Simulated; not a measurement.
# Band structure of 2H-MoS₂ monolayer

2H-MoS₂ monolayer, a = 3.154 Å in the plane. These bands were computed with PBE (a plane-wave cutoff of 420 eV and 18 × 18 × 1 k-points). Zero is the top of the valence band.

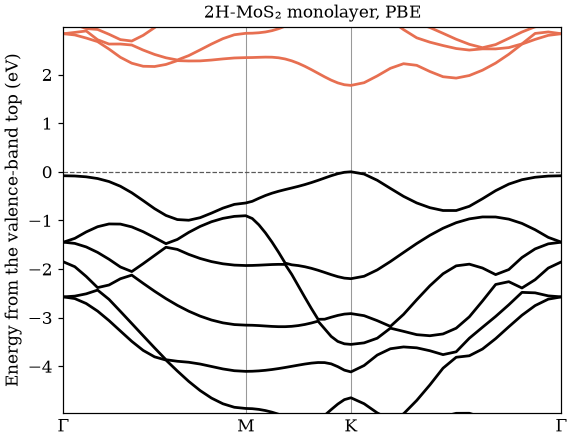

**Where on the path does the valence band peak?** At K.

**Where does the lowest empty state lie?** At K.

**Is the gap on this path direct, and how large is it?** Direct, 1.78 eV.

Gaps from PBE tend to fall short of measured ones, often by a third or more. The run leaves out spin–orbit coupling, which splits some of these bands by up to a few tenths of an eV.

Run time: 32 s on 2 threads of Arm Neoverse N1, shared host (SCF, bands and DOS, PBE-D3(BJ), MoS2, 3 atoms, k-mesh 18×18×1, cutoff 420 eV).
